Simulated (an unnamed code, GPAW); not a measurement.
## A 8-layer slab of Al(100): converging a work function

How do cutoff, mesh, smearing and the dipole layer change the work function of a 8-layer slab of Al(100)?

Calculated with GPAW 26.7.0 and the unnamed code; unnamed-code plane waves; slab in vacuum with a dipole correction, relaxation, in the first sound run; inputs show where later runs differ.

## 1. Starting point

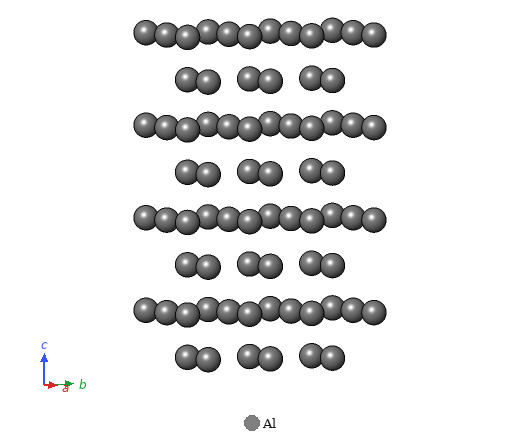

The starting structure, seen from the side, with the c axis up (aluminium grey). 2×3×1 cells are drawn. Some periodic images of atoms are drawn too.

The cell holds 8 atoms: 8 Al. Its edges and angles: a = 2.864 Å, b = 2.864 Å, c = 32.175 Å, α = 90.0°, β = 90.0°, γ = 90.0°. Vacuum lies along c.

## 2. Relaxing the atoms

Forces are removed first; all later runs use this geometry. The lowest 4 atoms are held at bulk positions and keep their forces.

Input file input.yaml:

```yaml
crystal:
  lattice:
    - [2.8637824638, 0.0, 0.0]
    - [0.0, 2.8637824638, 0.0]
    - [0.0, 0.0, 32.175]
  atoms:
    - { symbol: Al, position: [0.5, 0.5, 0.2797202797] }
    - { symbol: Al, position: [0.0, 0.0, 0.3426573427] }
    - { symbol: Al, position: [0.5, 0.5, 0.4055944056] }
    - { symbol: Al, position: [0.0, 0.0, 0.4685314685] }
    - { symbol: Al, position: [0.5, 0.5, 0.5314685315] }
    - { symbol: Al, position: [0.0, 0.0, 0.5944055944] }
    - { symbol: Al, position: [0.5, 0.5, 0.6573426573] }
    - { symbol: Al, position: [0.0, 0.0, 0.7202797203] }
kpoints:
  mp_grid: { grid: [11, 11, 1] }
hamiltonian:
  xc: pbe
scf:
  occupations: { method: fermi_dirac, width: 0.1 }
efield:
  axis: 3
  dipole_correction: true
  ramp_width: 0.05
relax:
  f_tol: 0.02
  max_steps: 60
  constraints: [{ sites: [0, 1, 2, 3] }]
output:
  write_potential: true
  write_density: true
  volumetric_format: npy
```

Command:

```
> dft run input.yaml --threads 4 --pin off --max-ram 8192MiB --backend cpu --events-out ev --progress --plain --runs-dir out
```

Numbers of over 12 decimals in the logs are rounded to 6 here.

The program printed:

```text
Engine: dft, x86_64-unknown-linux-gnu
Pseudopotentials: kind: paw
Pseudopotential: Al, paw, valence charge 3, recommended cutoff 420 eV (normal), Al.paw
Functional definition: PBE
  parameter kappa = 0.804
  parameter beta = 0.066725
  exchange = pbe_x(kappa = kappa, mu = beta*pi^2/3)
  correlation = pbe_c(beta = beta)
Crystal: 8 atoms, lattice volume = 263.875 Å³
Basis set: ecut = 420 eV, 5167 PW (Γ), exchange–correlation on 40×40×432 points (8 copies of the dense FFT grid, shifted against one another)
Bands: 20, of which v1, the nominal top of the filled ones, is band 12 counted from 1 (11 counted from 0)
Symmetry: 8 space group operations
k-points: 21 of 121
Non-local potential: Al, projectors of the file, l = 0: 2, l = 1: 2, l = 2: 1
PAW form: soft (Blöchl's): semilocal exchange-correlation on the pseudo side does not see the compensation charge
PAW one-centre angular grid: Al, 110 points (default); XC on 64 Gauss nodes
Initial density: superposition of atomic densities (neutral atoms: chi_scale 0, normalization atom), corrected by the library's trained network
Initial wavefunctions: pseudopotential atomic-orbital guess
Functional: x = pbe(κ = 0.804, μ = 0.219515), c = pbe(β = 0.066725)
SCF iter   1: F=—  HF=-4299.139803 eV  |F-HF|=—  |Δ(HF+E_count)|=         —  Δρ=1.83e-3  dr2=3.71e-1  ethr=1.77e-3  p=0.000 e·Å  D=4.75e-14 V/Å  ΔV_dip=-0.00 eV  dr2_dipole=1.47e-6  V_vac-E_F(+/−)=4.04/4.04 eV  ⟨swp⟩=8.9  Hψ=2974  notcnv=0
efield: sawtooth ramp at fractional position 0.9750 (placed from the atoms, in the widest stretch of the axis that holds none; the zero of the levels goes with the place), width 0.0500; the density the first Hamiltonian is built on has a dipole p = 0.000 e·Å; the dipole correction subtracts the counter field D = 4.75e-14 V/Å, which shifts the + side's vacuum level by -0.00 eV against the − side's; the planar-averaged density in the ramp window peaks in size at 9.0e-6 e/Å³
preconditioner: auto → LDOS  [metal: Δε(μ)=0.038 eV  Ē_g=6.593 eV  σ=0.100 eV  W_gap=0.09  n_scr=18 (ndim 8)  ℏωp=11.2 eV  f_vac=0.415  D(μ)=3.25/eV (n_scr^D=14)  β→1.0]
SCF iter   2: F=—  HF=-4299.126751 eV  |F-HF|=—  |Δ(HF+E_count)|=   1.31e-2  Δρ=6.08e-4  dr2=5.13e-3  ethr=1.55e-3  p=0.000 e·Å  D=1.55e-5 V/Å  ΔV_dip=-0.00 eV  dr2_dipole=1.82e-6  V_vac-E_F(+/−)=4.22/4.22 eV  ⟨swp⟩=1.4  Hψ=611  notcnv=0  defer=4
SCF iter   3: F=—  HF=-4299.127150 eV  |F-HF|=—  |Δ(HF+E_count)|=   4.00e-4  Δρ=9.28e-5  dr2=1.74e-4  ethr=2.14e-5  p=0.000 e·Å  D=6.03e-6 V/Å  ΔV_dip=-0.00 eV  dr2_dipole=2.89e-8  V_vac-E_F(+/−)=4.22/4.22 eV  ⟨swp⟩=2.5  Hψ=647  notcnv=0  defer=4
iter 4 did not close the SCF: its close was put off for the readings that it lacked (scf_convergence_deferred on its scf_iter line)
SCF iter   4: F=-4299.127149 eV  HF=-4299.127148 eV  |F-HF|=1.09e-6  |Δ(HF+E_count)|=   2.37e-6  Δρ=2.86e-5  dr2=3.57e-6  ethr=7.25e-7  p=0.000 e·Å  D=1.03e-6 V/Å  ΔV_dip=-0.00 eV  dr2_dipole=1.64e-9  V_vac-E_F(+/−)=4.21/4.21 eV  ⟨swp⟩=2.3  Hψ=637  notcnv=0  defer=4
iter 5 did not close the SCF: its close was put off for the readings that it lacked (scf_convergence_deferred on its scf_iter line)
SCF iter   5: F=-4299.127150 eV  HF=-4299.127150 eV  |F-HF|=1.19e-7  |Δ(HF+E_count)|=   2.42e-6  Δρ=6.94e-6  dr2=6.20e-7  ethr=1.49e-8  p=0.000 e·Å  D=5.46e-7 V/Å  ΔV_dip=-0.00 eV  dr2_dipole=2.08e-11  V_vac-E_F(+/−)=4.21/4.21 eV  ⟨swp⟩=2.5  Hψ=727  notcnv=0  defer=4
SCF iter   6: F=-4299.127151 eV  HF=-4299.127151 eV  |F-HF|=1.19e-8  |Δ(HF+E_count)|=   1.91e-7  Δρ=1.81e-6  dr2=2.78e-8  ethr=2.58e-9  p=0.000 e·Å  D=4.21e-8 V/Å  ΔV_dip=-0.00 eV  dr2_dipole=3.52e-13  V_vac-E_F(+/−)=4.21/4.21 eV  ⟨swp⟩=9.0  Hψ=3283  notcnv=0
SCF 1 converged in 6 iterations: F = -4299.127151 eV  dr2 = 2.78e-8
  greatest PAW one-centre occupation: 0.478 electrons in one spin orbital (limit 2), on the Al atom at site 7 (counted from 0), in its partial waves of l = 0
relax step   1: F+E_penalty+E_count = -4299.12715055 eV  Δ(F+E_penalty+E_count) = +0.000e0 eV  max|allowed force component| = 1.654e-1 eV/Å  Δτ_max = 0.0000 Å  (6 SCF iters, dr2 threshold 1.00e-5 eV, accepted)
Initial density: handed on by an earlier stage of this run
Initial wavefunctions: those handed on with the density
iter 1 solved again at ethr=2.58e-4 eV; its pass at ethr=3.10e-3 eV (dr2=6.18e-2 eV) is discarded
SCF iter   1: F=—  HF=-4299.133668 eV  |F-HF|=—  |Δ(HF+E_count)|=         —  Δρ=1.28e-3  dr2=5.75e-2  ethr=2.58e-4  p=0.000 e·Å  D=4.18e-8 V/Å  ΔV_dip=-0.00 eV  dr2_dipole=1.30e-2  V_vac-E_F(+/−)=4.22/4.22 eV  ⟨swp⟩=1.2  Hψ=1868  notcnv=0  defer=8
efield: sawtooth ramp at fractional position 0.9750 (handed on by an earlier solve), width 0.0500; the density the first Hamiltonian is built on has a dipole p = 0.000 e·Å; the dipole correction subtracts the counter field D = 4.18e-8 V/Å, which shifts the + side's vacuum level by -0.00 eV against the − side's; the planar-averaged density in the ramp window peaks in size at 1.5e-7 e/Å³
preconditioner: auto → LDOS  [metal: Δε(μ)=0.067 eV  Ē_g=6.608 eV  σ=0.100 eV  W_gap=0.16  n_scr=18 (ndim 8)  ℏωp=11.2 eV  f_vac=0.415  D(μ)=3.05/eV (n_scr^D=14)  β→1.0]
SCF iter   2: F=—  HF=-4299.130288 eV  |F-HF|=—  |Δ(HF+E_count)|=   3.38e-3  Δρ=3.71e-4  dr2=9.19e-4  ethr=2.40e-4  p=0.000 e·Å  D=7.65e-5 V/Å  ΔV_dip=-0.00 eV  dr2_dipole=6.92e-5  V_vac-E_F(+/−)=4.21/4.21 eV  ⟨swp⟩=2.0  Hψ=526  notcnv=0  defer=8
SCF iter   3: F=—  HF=-4299.130501 eV  |F-HF|=—  |Δ(HF+E_count)|=   2.13e-4  Δρ=1.23e-4  dr2=1.37e-4  ethr=3.83e-6  p=0.000 e·Å  D=1.59e-4 V/Å  ΔV_dip=-0.01 eV  dr2_dipole=3.60e-6  V_vac-E_F(+/−)=4.21/4.21 eV  ⟨swp⟩=2.4  Hψ=764  notcnv=0  defer=8
SCF iter   4: F=—  HF=-4299.130483 eV  |F-HF|=—  |Δ(HF+E_count)|=   1.77e-5  Δρ=2.11e-5  dr2=3.57e-6  ethr=5.70e-7  p=0.000 e·Å  D=1.37e-4 V/Å  ΔV_dip=-0.00 eV  dr2_dipole=9.76e-9  V_vac-E_F(+/−)=4.21/4.21 eV  ⟨swp⟩=1.8  Hψ=565  notcnv=0  defer=8
SCF iter   5: F=-4299.130485 eV  HF=-4299.130484 eV  |F-HF|=1.04e-7  |Δ(HF+E_count)|=   1.16e-6  Δρ=3.26e-6  dr2=7.24e-8  ethr=7.12e-9  p=0.000 e·Å  D=1.24e-4 V/Å  ΔV_dip=-0.00 eV  dr2_dipole=4.78e-9  V_vac-E_F(+/−)=4.21/4.21 eV  ⟨swp⟩=11.6  Hψ=3318  notcnv=0
SCF 2 converged in 5 iterations: F = -4299.130485 eV  dr2 = 7.24e-8
  Residual-converged pass: ⟨swp⟩=1.0  Hψ=504  notcnv=0  max |occ|·‖R‖ = 7.0e-9 eV (tolerance 1.0e-8 eV)  dr2=7.24e-8  dr2_onsite=5.94e-10  max |Δocc| = 5.5e-11
relax step   2: F+E_penalty+E_count = -4299.13048459 eV  Δ(F+E_penalty+E_count) = -3.334e-3 eV  max|allowed force component| = 6.938e-2 eV/Å  Δτ_max = 0.0664 Å  (5 SCF iters, dr2 threshold 1.71e-6 eV, accepted)
SCF iter   1: F=—  HF=-4299.130800 eV  |F-HF|=—  |Δ(HF+E_count)|=         —  Δρ=2.53e-4  dr2=2.62e-3  ethr=7.95e-5  p=0.000 e·Å  D=1.24e-4 V/Å  ΔV_dip=-0.00 eV  dr2_dipole=6.55e-4  V_vac-E_F(+/−)=4.21/4.21 eV  ⟨swp⟩=2.1  Hψ=1120  notcnv=0  defer=9
efield: sawtooth ramp at fractional position 0.9750 (handed on by an earlier solve), width 0.0500; the density the first Hamiltonian is built on has a dipole p = 0.000 e·Å; the dipole correction subtracts the counter field D = 1.24e-4 V/Å, which shifts the + side's vacuum level by -0.00 eV against the − side's; the planar-averaged density in the ramp window peaks in size at 1.7e-7 e/Å³
preconditioner: auto → LDOS  [metal: Δε(μ)=0.008 eV  Ē_g=6.605 eV  σ=0.100 eV  W_gap=0.02  n_scr=18 (ndim 8)  ℏωp=11.2 eV  f_vac=0.414  D(μ)=3.11/eV (n_scr^D=14)  β→1.0]
SCF iter   2: F=—  HF=-4299.130657 eV  |F-HF|=—  |Δ(HF+E_count)|=   1.43e-4  Δρ=8.50e-5  dr2=5.33e-5  ethr=1.09e-5  p=0.000 e·Å  D=7.25e-5 V/Å  ΔV_dip=-0.00 eV  dr2_dipole=3.32e-6  V_vac-E_F(+/−)=4.21/4.21 eV  ⟨swp⟩=1.2  Hψ=624  notcnv=0  defer=9
SCF iter   3: F=—  HF=-4299.131059 eV  |F-HF|=—  |Δ(HF+E_count)|=   4.02e-4  Δρ=2.32e-5  dr2=6.82e-6  ethr=2.22e-7  p=0.000 e·Å  D=5.20e-5 V/Å  ΔV_dip=-0.00 eV  dr2_dipole=5.97e-7  V_vac-E_F(+/−)=4.21/4.21 eV  ⟨swp⟩=2.6  Hψ=798  notcnv=0  defer=9
SCF iter   4: F=—  HF=-4299.131059 eV  |F-HF|=—  |Δ(HF+E_count)|=   9.44e-8  Δρ=6.19e-6  dr2=6.59e-7  ethr=2.84e-8  p=0.000 e·Å  D=5.05e-5 V/Å  ΔV_dip=-0.00 eV  dr2_dipole=4.43e-8  V_vac-E_F(+/−)=4.21/4.21 eV  ⟨swp⟩=1.6  Hψ=507  notcnv=0  defer=9
SCF iter   5: F=-4299.131059 eV  HF=-4299.131059 eV  |F-HF|=6.54e-9  |Δ(HF+E_count)|=   1.19e-7  Δρ=8.60e-7  dr2=1.08e-8  ethr=4.17e-10  p=0.000 e·Å  D=5.08e-5 V/Å  ΔV_dip=-0.00 eV  dr2_dipole=7.26e-10  V_vac-E_F(+/−)=4.21/4.21 eV  ⟨swp⟩=10.5  Hψ=2989  notcnv=0
SCF 3 converged in 5 iterations: F = -4299.131059 eV  dr2 = 1.08e-8
relax step   3: F+E_penalty+E_count = -4299.13105895 eV  Δ(F+E_penalty+E_count) = -5.744e-4 eV  max|allowed force component| = 8.068e-3 eV/Å  Δτ_max = 0.0151 Å  (5 SCF iters, accepted)
NSCF: frozen V_eff on 21 k-points
the band table was solved once a step of the walk had ended and its energy, with any forces and stress, was formed, with the checks that follow a solve (3583 applications of the Hamiltonian). They found nothing against the state; the energy, forces and stress were not computed again (output.eigenvalues in the input reference)
WARN: The output density's exchange-correlation potential varies sharply where the density is thin. Do not read a vacuum level from v_tot or v_xc, or from such a field of the output density. On a cell that repeats whose density bears no net charge and no dipole along the vacuum's axis use v_es (v_loc + v_h of the components); under efield.dipole_correction with no amplitude use v_es + v_field, which holds any externa [...]
SCF converged after 5 iterations
Free energy (F): -4299.131059 eV
Harris-Foulkes:  -4299.131059 eV  (|F-HF|=6.54e-9)
Internal energy: -4299.027412 eV  (E = F + TS)
E sigma→0 (E₀):  -4299.079235 eV
Entropy (-TS):   -0.103647 eV (-12.956 meV/atom)
Fermi energy:    1.929940 eV
Dipole field:    D = 0.000019 V/Å  (p = 0.000028 e·Å, saw-weighted, corrected)
Work function:   Φ+ = 4.2090 eV   Φ− = 4.2096 eV
Levels:          The Fermi level and band energies are counted from a zero that moves with the ramp; work functions are not
--- Per-component energies (eV) ---
  E_band       = -56.301294
  E_kinetic    = 176.864791
  E_local      = -8386.450925  (includes V_loc(G=0)·N_el)
  E_nonlocal   = 83.326916
  E_hartree    = 4163.358224
  E_xc         = -314.867918
  E_vxc        = -227.609848  (∫ρ·V_xc dr)
  E_paw        = -3738.509875  (= ΣΔE_a)
  E_vpaw       = -29.152876  (= ΣTr[D̂ρ^β])
  E_aug_tail   = -0.000018  (compensation charges beyond the density's cutoff)
  E_efield     = 0.000000  (sawtooth field / dipole correction)
  E_vefield    = 0.000011  (∫n·V_field dr)
  E_ewald      = 3717.251392
  E_smearing   = -0.103647  (= −TS)
  E_closure    = -0.000000  (closes the sum)
  Σ components = -4299.131059   (vs F -4299.131059, Δ=0.00e0)
--- Forces (eV/Å), atoms counted from 1 ---
  atom   1  Al    -0.00000000    -0.00000000    -0.00752427
  atom   2  Al     0.00000000     0.00000000     0.02894737
  atom   3  Al    -0.00000000    -0.00000000    -0.04951376
  atom   4  Al     0.00000000    -0.00000000     0.01805419
  atom   5  Al     0.00000000     0.00000000     0.00806804
  atom   6  Al     0.00000000    -0.00000000     0.00676592
  atom   7  Al    -0.00000000     0.00000000    -0.00470433
  atom   8  Al    -0.00000000    -0.00000000    -0.00008389
  max |Σ_I F_I| component: 9.27e-6 eV/Å
--- Band table (eV; the first three rows and the last of 21) ---
  k-point 0: bands = [... 8 lower, -0.3938, 2.0036, 3.7655, 5.1855, 5.8701, 6.6297, 6.6587, 7.1908, ... 4 higher]
  k-point 1: bands = [... 8 lower, -0.2562, 2.1402, 3.8953, 4.9649, 5.3187, 5.3738, 5.9239, 6.0232, ... 4 higher]
  k-point 2: bands = [... 8 lower, 0.1562, 2.3027, 2.7393, 2.8467, 3.4304, 4.2342, 4.4209, 5.2937, ... 4 higher]
  k-point 20: bands = [... 8 lower, 0.8043, 0.9390, 1.0242, 1.4514, 1.4723, 1.8877, 1.9346, 2.2283, ... 4 higher]
--- Relaxed structure (3 steps of the walk, 3 accepted, 0 SCFs on fresh bases) ---
  F+E_penalty+E_count = -4299.13105895 eV   max|allowed force component| = 8.068e-3 eV/Å
  atoms:
    - { symbol: Al, position: [0.5, 0.5, 0.279720] }
    - { symbol: Al, position: [0.0, 0.0, 0.342657] }
    - { symbol: Al, position: [0.5, 0.5, 0.405594] }
    - { symbol: Al, position: [0.0, 0.0, 0.468531] }
    - { symbol: Al, position: [0.5, 0.5, 0.529873] }
    - { symbol: Al, position: [-2.7878050811108394e-18, 0.0, 0.593128] }
    - { symbol: Al, position: [0.5, 0.5, 0.655843] }
    - { symbol: Al, position: [-2.9920243245359187e-18, 0.0, 0.718909] }
```

The job ended after 2.3 s (4 threads of AMD EPYC 9R45 (Zen 5), shared host; peak memory 0.58 GiB; 8.4 s of CPU time).

The steps of the relaxation:

| step | energy less that of the first step (eV) | largest force component (eV/Å) |
| --- | --- | --- |
| 1 | 0.0000 | 0.1654 |
| 2 | -0.0033 | 0.0694 |
| 3 | -0.0039 | 0.0081 |

The run keeps the 8 symmetry operations that it works with, so distortions that break them were not tested.

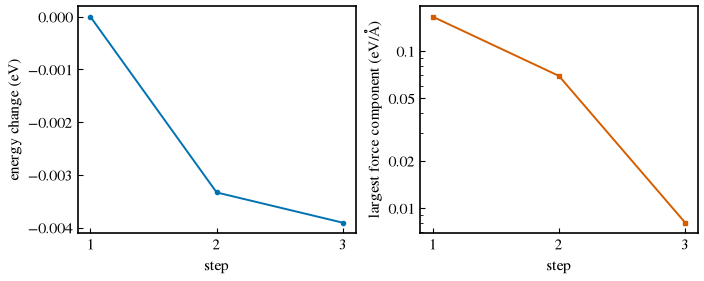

Energy and largest force along the relaxation.

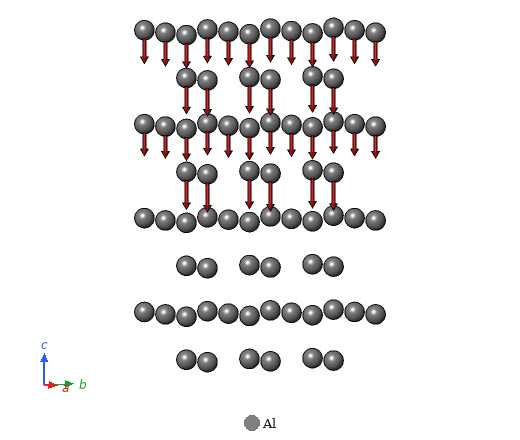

Displacements in the relaxation, exaggerated; the longest in the cell stands for 0.05 Å. 2×3×1 cells are drawn. Some periodic images of atoms are drawn too.

The atoms that moved most (Å):

| atom | dx | dy | dz | length |
| --- | --- | --- | --- | --- |
| Al5 | 0.000 | 0.000 | -0.051 | 0.051 |
| Al7 | 0.000 | 0.000 | -0.048 | 0.048 |
| Al8 | 0.000 | 0.000 | -0.044 | 0.044 |
| Al6 | 0.000 | 0.000 | -0.041 | 0.041 |

Final coordinates:

```cif
data_structure
_symmetry_space_group_name_H-M 'P 1'
_symmetry_Int_Tables_number 1
_cell_length_a 2.8638
_cell_length_b 2.8638
_cell_length_c 32.1750
_cell_angle_alpha 90.000
_cell_angle_beta 90.000
_cell_angle_gamma 90.000
_cell_volume 263.88
loop_
_atom_site_label
_atom_site_type_symbol
_atom_site_fract_x
_atom_site_fract_y
_atom_site_fract_z
_atom_site_occupancy
Al1 Al 0.50000 0.50000 0.27972 1
Al2 Al 0.00000 0.00000 0.34266 1
Al3 Al 0.50000 0.50000 0.40559 1
Al4 Al 0.00000 0.00000 0.46853 1
Al5 Al 0.50000 0.50000 0.52987 1
Al6 Al 0.00000 0.00000 0.59313 1
Al7 Al 0.50000 0.50000 0.65584 1
Al8 Al 0.00000 0.00000 0.71891 1
```

This step gave:

| Property | Result |
| --- | --- |
| free energy | -4299.1311 eV |
| smearing term TS | 0.1036 eV |
| symmetry operations | 8 |
| upper work function | 4.209 eV |
| lower work function | 4.210 eV |
| dipole along the normal | 2.81e-5 e·Å |
| dipole field | 1.93e-5 V/Å |
| vacuum level above | 6.139 eV |
| vacuum level below | 6.140 eV |

The electrostatic potential energy of an electron (with the applied field's), less the Fermi level, planar mean oscillates, so the rows of the table below give means over windows of 2.01 Å about each position, cut where the curve ends. Its maxima inside the range that stand out by 2 % of the span (Å: eV): 10.0: -2.08, 12.1: -2.07, 14.0: -2.17, 16.1: -2.42, 18.0: -2.05, 20.1: -2.11, 22.0: -2.14. Its minima: 9.1: -5.89, 11.0: -6.06, 13.1: -6.10, 15.0: -6.13, 17.0: -6.12, 19.1: -6.10, 21.2: -6.06, 23.1: -5.89.

The electrostatic potential energy of an electron (with the applied field's), less the Fermi level, planar mean by z; means over each step:

| z (Å) | electrostatic potential energy of an electron (with the applied field's), less the Fermi level, planar mean (eV) |
| --- | --- |
| 1.00 | 4.21 |
| 3.01 | 4.21 |
| 5.02 | 4.21 |
| 7.03 | 3.37 |
| 9.04 | -4.27 |
| 11.05 | -4.64 |
| 13.06 | -4.67 |
| 15.07 | -4.73 |
| 17.08 | -4.71 |
| 19.09 | -4.66 |
| 21.10 | -4.65 |
| 23.11 | -4.22 |
| 25.12 | 3.42 |
| 27.13 | 4.20 |
| 29.14 | 4.21 |
| 31.15 | 4.21 |

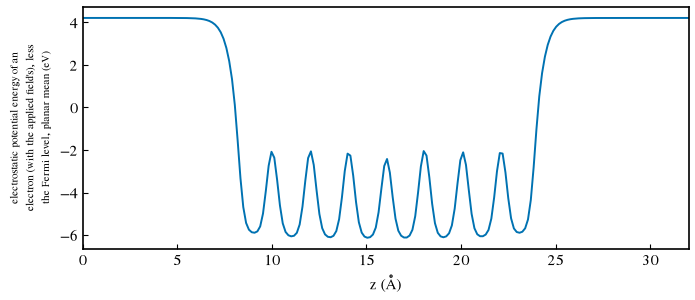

Electrostatic potential energy of an electron (with the applied field's), less the Fermi level, planar mean, plotted against z.

The valence density, planar mean oscillates, so the rows of the table below give means over windows of 1.94 Å about each position, cut where the curve ends. Its maxima inside the range that stand out by 2 % of the span (Å: e/Å³): 10.1: 0.194, 12.1: 0.197, 14.0: 0.197, 16.1: 0.206, 18.0: 0.196, 20.1: 0.198, 22.0: 0.194. Its minima: 11.0: 0.164, 13.1: 0.163, 15.0: 0.163, 17.1: 0.163, 19.1: 0.163, 21.0: 0.164.

The valence density, planar mean by z; means over each step:

| z (Å) | valence density, planar mean (e/Å³) |
| --- | --- |
| 2.91 | 6.6e-7 |
| 4.85 | 1.1e-4 |
| 6.79 | 0.0143 |
| 8.73 | 0.143 |
| 10.67 | 0.180 |
| 12.61 | 0.180 |
| 14.55 | 0.181 |
| 16.49 | 0.185 |
| 18.43 | 0.180 |
| 20.37 | 0.182 |
| 22.31 | 0.180 |
| 24.25 | 0.0807 |
| 26.19 | 0.00187 |
| 28.13 | 1.2e-5 |

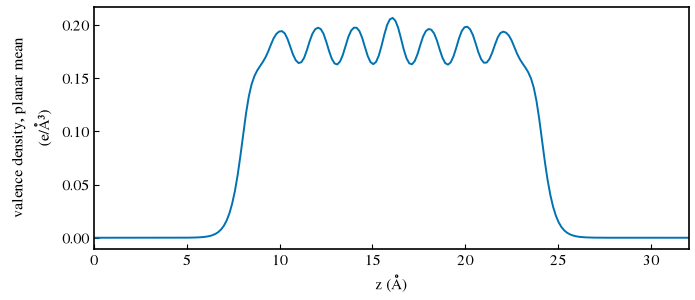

Valence density, planar mean, plotted against z.

The relaxation lowered the energy of the cell by 0.00391 eV.

(Continued in part 2 of 3.)

[Logs are printed without paths, hosts, clocks, repeated set-up lines and the standing remarks that a program may print on its own settings, such as how far it seeks lower states.]

[Hosts, paths, dates, database ids (printed as entryN), source tags and the programs' standing remarks are cut or masked in the printed files.]
